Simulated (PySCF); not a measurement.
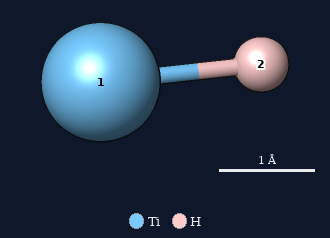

Figure 1. The structure (ball-and-stick view, seen at a tilt; atoms are numbered from 1 in the order of the input). Sticks mark near contacts.

# TiH: EPR calculation

TiH, multiplicity 4, computed with UKS PBE, def2-TZVP-core on Ti, pcH-1 on H, non-relativistic, mean-field spin-orbit, GIAO (PySCF 2.14.0).

Input
```
{"job": {"kind": "epr", "xc": "PBE"}, "charge": 0, "multiplicity": 4}
Ti     0.905129    -0.085193     0.008755
H     -0.855419    -0.002527    -0.030985
```

The first line tells a small driver script what to run in PySCF; the rest is the geometry in Å.

Command:
```bash
OMP_NUM_THREADS=1 python <driver script> task.json out
```

Log
```
starts in def2-SVP, energy above the lowest (Eh): 0.00000 0.01892 0.01892 0.01892
UKS, coarse grid
  cycle   1  E = -838.30557679  |g| = 1.31e+01
  cycle   2  E = -818.15776496  |g| = 6.97e+00
  cycle   3  E = -841.34450978  |g| = 5.42e+00
  cycle   4  E = -847.54964844  |g| = 1.88e+00
  cycle   5  E = -847.76904868  |g| = 1.80e+00
  cycle   6  E = -849.69713454  |g| = 1.91e-01
  cycle   7  E = -849.68383016  |g| = 2.39e-01
  cycle   8  E = -849.71916400  |g| = 7.27e-02
  cycle   9  E = -849.72294460  |g| = 1.88e-02
  cycle  10  E = -849.72333465  |g| = 1.04e-02
  cycle  11  E = -849.72351837  |g| = 5.80e-03
  cycle  12  E = -849.72373965  |g| = 3.37e-03
  cycle  13  E = -849.72389090  |g| = 2.40e-03
  cycle  14  E = -849.72401806  |g| = 1.45e-03
  cycle  15  E = -849.72403168  |g| = 4.86e-04
  cycle  16  E = -849.72403319  |g| = 2.43e-04
UKS, final grid
  cycle   1  E = -849.72404141  |g| = 4.19e-04
  cycle   2  E = -849.72404143  |g| = 3.51e-04
  cycle   3  E = -849.72404152  |g| = 1.99e-04
  cycle   4  E = -849.72404156  |g| = 1.70e-04
  cycle   5  E = -849.72404159  |g| = 4.32e-05
  cycle   6  E = -849.72404163  |g| = 3.92e-05
  cycle   7  E = -849.72404173  |g| = 3.18e-05
  cycle   8  E = -849.72404176  |g| = 3.11e-05
  cycle   9  E = -849.72404180  |g| = 3.09e-05
  cycle  10  E = -849.72404183  |g| = 3.09e-05
  cycle  11  E = -849.72404197  |g| = 3.08e-05
  cycle  12  E = -849.72404376  |g| = 7.79e-05
  cycle  13  E = -849.72404621  |g| = 6.74e-04
  cycle  14  E = -849.72404221  |g| = 3.62e-05
  cycle  15  E = -849.72404210  |g| = 3.89e-05
  cycle  16  E = -849.72404350  |g| = 5.43e-05
  cycle  17  E = -849.72404327  |g| = 3.73e-05
  cycle  18  E = -849.72404007  |g| = 5.23e-05
  cycle  19  E = -849.72404444  |g| = 2.22e-03
  cycle  20  E = -849.72404254  |g| = 2.77e-03
  cycle  21  E = -849.72404489  |g| = 2.22e-04
  cycle  22  E = -849.72404645  |g| = 9.83e-04
  cycle  23  E = -849.72404638  |g| = 1.17e-03
  cycle  24  E = -849.72404645  |g| = 9.86e-04
  cycle  25  E = -849.72404647  |g| = 1.16e-03
  cycle  26  E = -849.72404558  |g| = 2.17e-04
  cycle  27  E = -849.72404487  |g| = 7.51e-05
  cycle  28  E = -849.72404464  |g| = 2.53e-05
  cycle  29  E = -849.72404508  |g| = 4.84e-05
  cycle  30  E = -849.72404741  |g| = 4.10e-04
  cycle  31  E = -849.72404765  |g| = 5.99e-04
  cycle  32  E = -849.72404713  |g| = 3.50e-04
  cycle  33  E = -849.72404691  |g| = 3.81e-05
  cycle  34  E = -849.72404762  |g| = 3.77e-04
  cycle  35  E = -849.72404784  |g| = 2.88e-04
  cycle  36  E = -849.72404798  |g| = 4.06e-04
  cycle  37  E = -849.72404800  |g| = 4.37e-05
  cycle  38  E = -849.72404805  |g| = 7.86e-06
  cycle  39  E = -849.72404816  |g| = 9.18e-05
  cycle  40  E = -849.72404817  |g| = 8.41e-05
  cycle  41  E = -849.72404816  |g| = 1.21e-05
internal stability: stable
E = -849.72404816 Eh   <S^2> = 3.7614 (exact 3.7500)
g shifts (ppm)      1          2          3
  rmc          -292       -292       -292
  gc             29         20         20
  oz_so      -45413     -28197     -28194
  total      -45676     -28469     -28466
hyperfine (MHz)  atom isotope    a_iso     a_fc   dipolar eigenvalues
    0  47Ti    -101.12    -101.12     -0.49     -0.48      0.97
    1    1H     -22.27     -22.27     -9.70     -9.69     19.39
zero-field splitting (cm-1)  D = -0.1796  E = -0.0001  (spin-spin 0.0907, spin-orbit -0.2703)
```

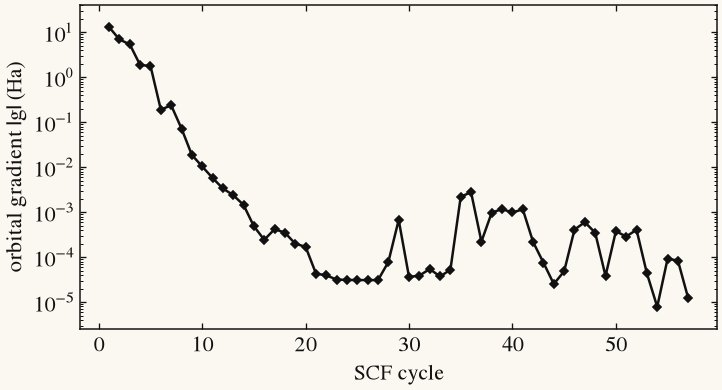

Figure 2. Convergence of the self-consistent field: orbital gradient |g| against the SCF cycle. All cycles printed in the log are drawn one after another.

Key numbers

| quantity | value |
| --- | --- |
| outcome | converged |
| total energy | −849.724048 hartree |
| ⟨S²⟩ | 3.761 |
| isotropic g | 1.9681 |
| hardware | 1 CPU thread, shared host |
| wall time | 9.6 s |
| peak memory | 0.34 GiB |

DFT tends to underestimate g shifts of metal centres. Checks after the run noted: orbitally degenerate or nearly so: second-order g, spin-orbit hyperfine and D do not apply.

Hardware: one thread of Intel Xeon 6975P-C. The machine was shared with other jobs.
